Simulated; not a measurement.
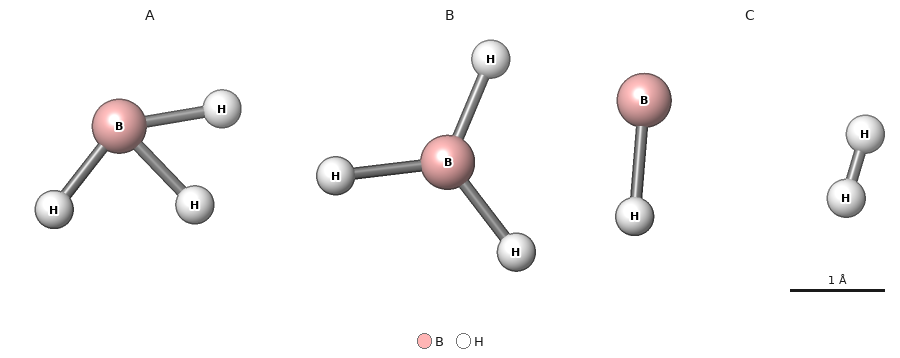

3 geometries from one relaxation of BH3, in shuffled order. A ball-and-stick model, seen face on.

The run was meant to prepare an end point of a later path (reaction) calculation, from a guessed geometry; whether the relaxed structure still is that end point isn't judged here.

Theory: RKS PBE0-D4/def2-SVP. Set-up: no spin polarisation; force threshold 0.03 eV/Å; at most 50 steps.

### Order the frames from highest to lowest energy.

C, A, B. They are steps 0, 6, 13, at +4.151 eV, +3.571 eV relative to the last. After 13 geometry steps the energy has fallen by 4.151 eV. Largest force component: 1.8 eV/Å at the start, 0.00032 eV/Å at the end. The atom that moves furthest after the best rigid fit is the B atom (1.28 Å). Largest moves by element: B 1.28 Å, H 1.13 Å. Near-neighbour distances that change, for instance: H–H 0.721 → 2.090 Å, B–H 2.391 → 1.206 Å, B–H 1.253 → 1.206 Å. New bonds form, among them: B–H (2.39 → 1.21 Å). Bonds break, among them: H–H (0.72 → 2.09 Å). The run took 3.9 s on 1 thread of Arm Neoverse V2, on a shared host, peak memory 0.08 GiB.

Limits of the set-up: the start holds two separate molecules, 2.3 Å apart at their closest, whose relative position is a soft coordinate.
